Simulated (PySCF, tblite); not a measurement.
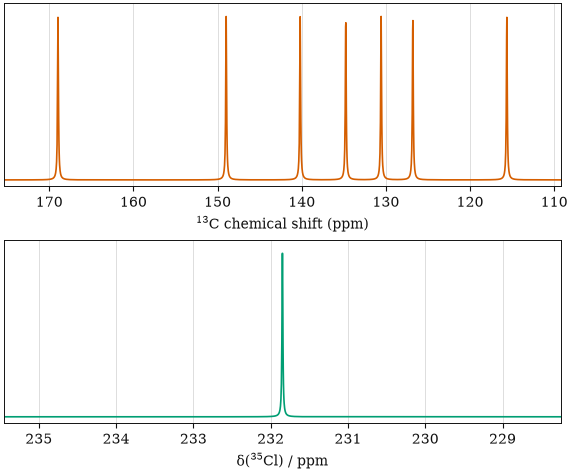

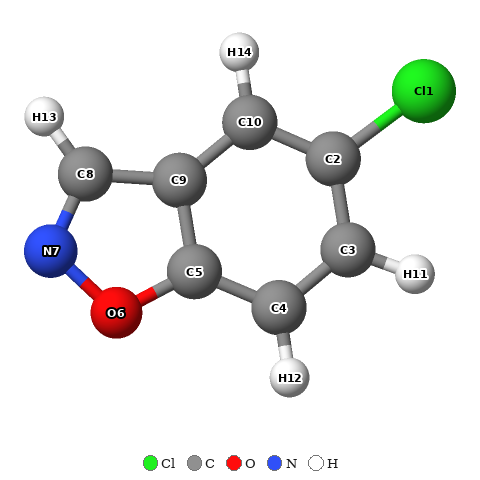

Spectrum and numbered structure of C₇H₄ClNO, SMILES Clc1ccc2oncc2c1. GIAO shifts, PBE0/pcSseg-1 in PySCF 2.14.0, at a GFN2-xTB geometry (a minimum by its frequencies), against TMS for ¹³C and HCl for ³⁵Cl computed at the same level (Cl: the usual scale starts at aqueous chloride instead). Gas phase, fully decoupled, line heights follow the number of nuclei, widths are arbitrary (no quadrupolar broadening); values of one conformer, averaged over methyl-type rotors and exact or near symmetry.

Assign the ¹³C signals to the numbered atoms.

Answer.
```
δ (ppm)  nuclei  atoms
  169.0       1     C5
  149.0       1     C8
  140.2       1     C2
  134.8       1     C3
  130.6       1     C9
  126.8       1    C10
  115.6       1     C4
```

Where does the ³⁵Cl line lie?

Answer. At 231.8 ppm (Cl1).

Caveats: the tight-binding geometry is rougher than a DFT one and adds to the error.

Wall time with 14 atoms in the input: PBE0/pcSseg-1 NMR shielding in PySCF, 51 s, on one thread of Arm Neoverse V1. Time covers all that its run computed. The hosts were shared, so times are rough.
